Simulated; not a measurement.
# C2H7NOSi: geometry optimisation from a Python script

What geometry does C2H7NOSi take? A script is to give a geometry optimisation; the system is C2H7NOSi. SMILES: NC(=O)C[SiH3].

Program: the Python package of the program. Level of theory: CAM-B3LYP/cc-pVDZ. These are calculated values, not measurements.

## Step 1: Starting point

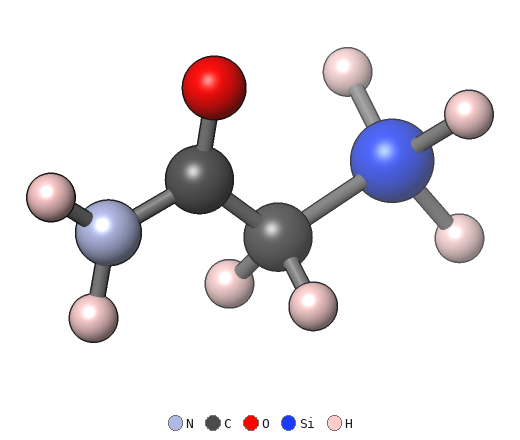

The structure that the script starts from, seen from a chosen angle (nitrogen light blue, carbon dark grey, oxygen red, silicon blue, hydrogen pink).

The script holds or builds the structure itself.

## Step 2: The code

File opt_c2h7nosi.py:

```python
import itertools
import warnings

import dft as az
from ase.data import atomic_numbers, covalent_radii
import numpy as np

SETTINGS = {
    'basis': 'cc-pVDZ',
    'functional': 'cam_b3lyp',
}

warnings.simplefilter('ignore', az.DeckWarning)

mol = (
    az.Crystal.molecule()
    .atom('N', (-0.1238, 2.0184, 0.7109))
    .atom('C', (0.4436, 0.8841, 0.3841))
    .atom('O', (1.6346, 0.8032, 0.4007))
    .atom('C', (-0.4276, -0.2188, 0.0364))
    .atom('Si', (0.2452, -1.7239, -0.7902))
    .atom('H', (-1.1668, 2.1457, 0.8635))
    .atom('H', (0.4447, 2.828, 1.0117))
    .atom('H', (-0.9577, -0.5179, 0.9628))
    .atom('H', (-1.2737, 0.1919, -0.5788))
    .atom('H', (1.2122, -2.4126, 0.1375))
    .atom('H', (-0.8509, -2.6895, -1.0504))
    .atom('H', (0.8972, -1.3638, -2.0542))
)

calculation = (
    mol.calculation()
    .basis(gaussian=SETTINGS['basis'])
    .functional(SETTINGS['functional'])
)
symbols = [site.symbol for site in mol.cartesian_sites]
start = np.array([site.position_ang for site in mol.cartesian_sites], dtype=float)
def progress(event):
    if event['event'] == 'relax_step':
        row = event['data']
        print(f'step {row["step"]:3d}  E = {row["lagrangian_ev"]:.6f} eV  largest force component {row["allowed_force_max_ev_ang"]:.4f} eV/A')


data = calculation.relax(force_tolerance=0.01).session().plan().execute(on_event=progress).report
end = np.array(data['positions_ang'])

for key in ('converged', 'free_energy_ev', 'reference_energy_ev', 'n_frozen', 'n_occupied', 'n_virtual'):
    print(f'{key:22s} {data[key]}')

radius = [covalent_radii[atomic_numbers[s]] for s in symbols]
span = lambda where, i, j: np.linalg.norm(where[i] - where[j])
bonded = [(i, j) for i, j in itertools.combinations(range(len(symbols)), 2) if min(span(start, i, j), span(end, i, j)) < 1.2 * (radius[i] + radius[j])]
print('pair        before    after (A)')
for i, j in bonded:
    print(f'{symbols[i]}{i}-{symbols[j]}{j}'.ljust(10), f'{span(start, i, j):8.4f} {span(end, i, j):8.4f}')
with open('c2h7nosi_opt.xyz', 'w') as handle:
    handle.write(f'{len(symbols)}\nrelaxed C2H7NOSi\n')
    handle.writelines(f'{s:2s} {x:11.6f} {y:11.6f} {z:11.6f}\n' for s, (x, y, z) in zip(symbols, end))
```

## Step 3: The calls as engine input

The package turns the script's settings into the engine's input:

```yaml
crystal:
  periodic: [false, false, false]
  atoms:
    - { symbol: "N", position_ang: [-0.1238, 2.0184, 0.7109] }
    - { symbol: C, position_ang: [0.4436, 0.8841, 0.3841] }
    - { symbol: O, position_ang: [1.6346, 0.8032, 0.4007] }
    - { symbol: C, position_ang: [-0.4276, -0.2188, 0.0364] }
    - { symbol: Si, position_ang: [0.2452, -1.7239, -0.7902] }
    - { symbol: H, position_ang: [-1.1668, 2.1457, 0.8635] }
    - { symbol: H, position_ang: [0.4447, 2.828, 1.0117] }
    - { symbol: H, position_ang: [-0.9577, -0.5179, 0.9628] }
    - { symbol: H, position_ang: [-1.2737, 0.1919, -0.5788] }
    - { symbol: H, position_ang: [1.2122, -2.4126, 0.1375] }
    - { symbol: H, position_ang: [-0.8509, -2.6895, -1.0504] }
    - { symbol: H, position_ang: [0.8972, -1.3638, -2.0542] }
basis:
  gaussian:
    orbitals: cc-pVDZ
hamiltonian:
  xc: cam_b3lyp
relax:
  f_tol: 0.01
```

## Step 4: The run

Launch:

```bash
$ python opt_c2h7nosi.py
```

The log of the run:

```text
step   1  E = -13600.374696 eV  largest force component 4.0018 eV/A
step   2  E = -13600.727095 eV  largest force component 1.2198 eV/A
step   3  E = -13600.777971 eV  largest force component 0.4067 eV/A
step   4  E = -13600.781913 eV  largest force component 0.3390 eV/A
step   5  E = -13600.786437 eV  largest force component 0.0887 eV/A
step   6  E = -13600.786870 eV  largest force component 0.0342 eV/A
step   7  E = -13600.787277 eV  largest force component 0.0192 eV/A
step   8  E = -13600.787500 eV  largest force component 0.0277 eV/A
step   9  E = -13600.787724 eV  largest force component 0.0629 eV/A
step  10  E = -13600.787862 eV  largest force component 0.0474 eV/A
step  11  E = -13600.787996 eV  largest force component 0.0400 eV/A
step  12  E = -13600.787526 eV  largest force component 0.1127 eV/A
step  13  E = -13600.788084 eV  largest force component 0.0186 eV/A
step  14  E = -13600.788106 eV  largest force component 0.0124 eV/A
step  15  E = -13600.788125 eV  largest force component 0.0077 eV/A
converged              True
free_energy_ev         -13600.788254260655
reference_energy_ev    -13600.788254260655
n_frozen               0
n_occupied             [24, 24]
n_virtual              [85, 85]
pair        before    after (A)
N0-C1        1.3097   1.3608
N0-H5        1.0618   1.0091
N0-H6        1.0340   1.0123
C1-O2        1.1939   1.2196
C1-C3        1.4479   1.5153
C3-Si4       1.8442   1.8998
C3-H7        1.1085   1.1031
C3-H8        1.1238   1.1027
Si4-H9       1.5067   1.4888
Si4-H10      1.4838   1.4981
Si4-H11      1.4671   1.4890
```

Run time: 86 s. Hardware: 1 thread of Arm Neoverse V2, shared host; peak memory 0.36 GiB.

File c2h7nosi_opt.xyz afterwards:

```xyz
12
relaxed C2H7NOSi
N    -0.101367    2.047204    0.807981
C     0.411848    0.886966    0.315733
O     1.607280    0.737761    0.125942
C    -0.590249   -0.205983    0.003450
Si    0.293484   -1.716286   -0.736248
H    -1.080856    2.148137    1.028770
H     0.544223    2.781344    1.070527
H    -1.128165   -0.494975    0.922092
H    -1.355979    0.170681   -0.694921
H     1.259012   -2.300992    0.234457
H    -0.755832   -2.744220   -1.030453
H     0.973602   -1.364838   -2.013330
```

## Step 5: Size and end state of the run

The report of the run holds:

```
             item         value
SCF cycles in all           129
         orbitals           109
total energy (eV)  -13600.78825
```

## Step 6: How the relaxation went

Step by step:

```csv
step,E - E(step 1) (eV),largest force component (eV/Å)
1,0.0000,4.0018
2,-0.3524,1.2198
3,-0.4033,0.4067
4,-0.4072,0.3390
5,-0.4117,0.0887
6,-0.4122,0.0342
7,-0.4126,0.0192
8,-0.4128,0.0277
9,-0.4130,0.0629
10,-0.4132,0.0474
11,-0.4133,0.0400
12,-0.4128,0.1127
13,-0.4134,0.0186
14,-0.4134,0.0124
15,-0.4134,0.0077
```

Step 1 is the start. Step 12 was tried and not accepted.

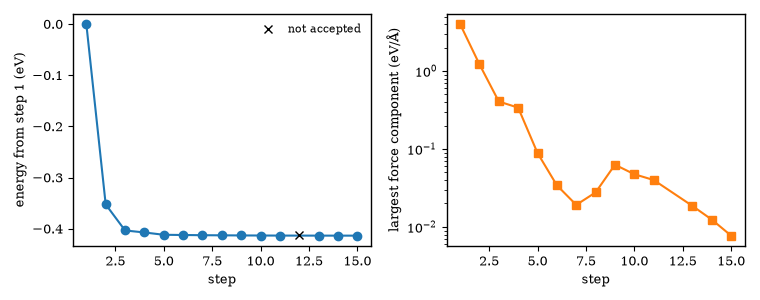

Energy and largest force along the relaxation.

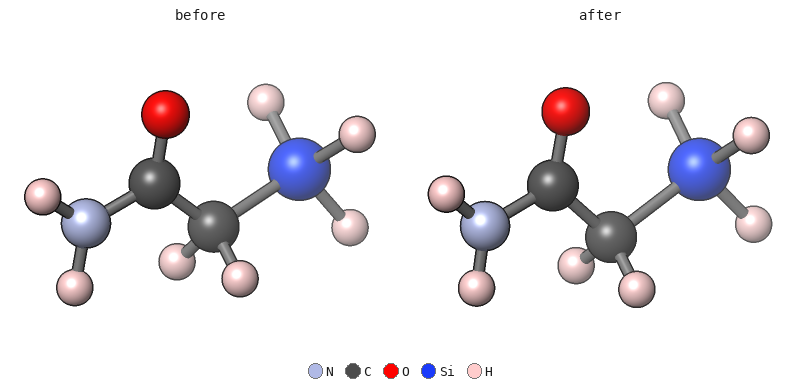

The structure before (left) and after (right) the relaxation, drawn at the same scale.

Before: Bond lengths: N1–C2 1.310 Å, C2–O3 1.194 Å, C2–C4 1.448 Å, C4–Si5 1.844 Å, N1–H6 1.062 Å, N1–H7 1.034 Å, C4–H8 1.108 Å, C4–H9 1.124 Å, Si5–H10 1.507 Å, Si5–H11 1.484 Å, Si5–H12 1.467 Å. Angles (14 of 18 angles, heavy atoms first): N1–C2–O3 119.2°, N1–C2–C4 117.3°, O3–C2–C4 123.5°, C2–C4–Si5 120.6°, C2–N1–H6 124.4°, C2–N1–H7 120.8°, C2–C4–H8 107.0°, C2–C4–H9 107.8°, Si5–C4–H8 109.2°, Si5–C4–H9 109.1°, C4–Si5–H10 109.3°, C4–Si5–H11 109.9°, C4–Si5–H12 110.4°, H6–N1–H7 113.9°.

After: Bond lengths: N1–C2 1.361 Å, C2–O3 1.220 Å, C2–C4 1.515 Å, C4–Si5 1.900 Å, N1–H6 1.009 Å, N1–H7 1.012 Å, C4–H8 1.103 Å, C4–H9 1.103 Å, Si5–H10 1.489 Å, Si5–H11 1.498 Å, Si5–H12 1.489 Å. Angles (14 of 18 angles, heavy atoms first): N1–C2–O3 122.0°, N1–C2–C4 116.1°, O3–C2–C4 121.9°, C2–C4–Si5 110.2°, C2–N1–H6 122.0°, C2–N1–H7 118.1°, C2–C4–H8 109.9°, C2–C4–H9 110.1°, Si5–C4–H8 110.0°, Si5–C4–H9 110.4°, C4–Si5–H10 111.1°, C4–Si5–H11 107.2°, C4–Si5–H12 111.0°, H6–N1–H7 119.3°.

## Step 7: Results

```
                    quantity           value
                total energy  -13600.7883 eV
               dipole moment          4.07 D
     moves of the relaxation              13
               energy gained        0.413 eV
last largest force component     0.0077 eV/Å
```

What this shows: The relaxation took 13 moves; the largest shift is 0.284 Å, of atom 3 (O). The end point is the stationary point reached from this start; no frequency run checks that it is a minimum, and the basis set is modest.
